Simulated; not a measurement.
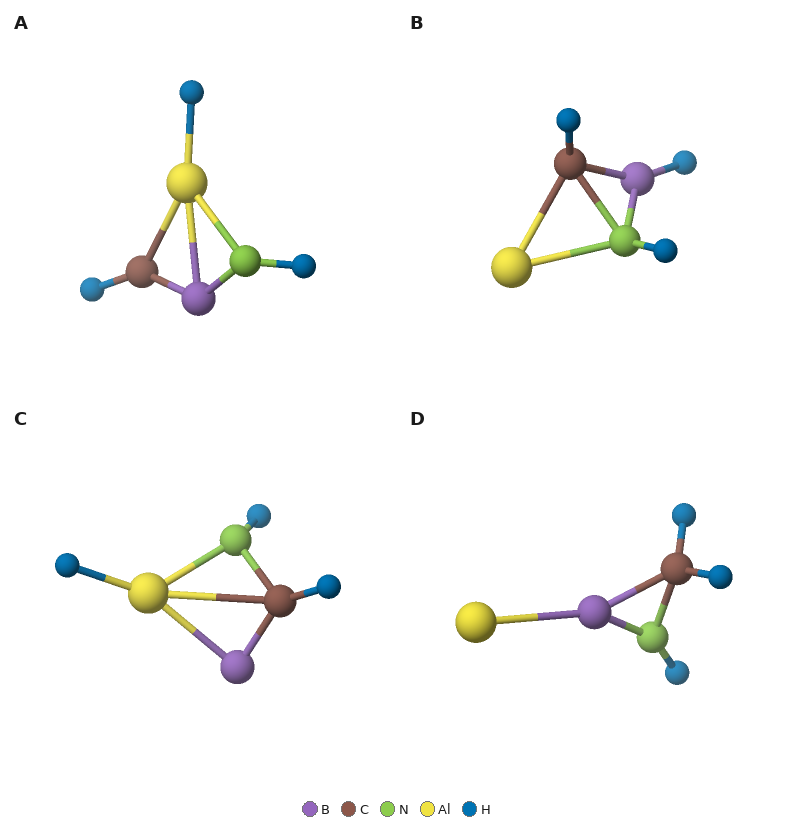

4 stationary structures of one formula. Geometries: PBE0-D4/def2-TZVP. Electronic energies: PBE-D4/def2-TZVPP, without zero-point energy. No frequency run is at hand to confirm each as a minimum. Each is one conformer, not always the lowest.

### Which structure is the most stable?

A is lowest (C1); B lies 49.5 kJ/mol above it (C1), D lies 116.6 kJ/mol above it (Cs), C lies 199.0 kJ/mol above it (C1).

Run times: 4 timed runs behind this (PBE-D4/def2-TZVPP; inputs of 7 atoms) took 1.9 to 2 s of wall time each, on 2 threads of Arm Neoverse V2. The hosts were shared, and the program was a development build.
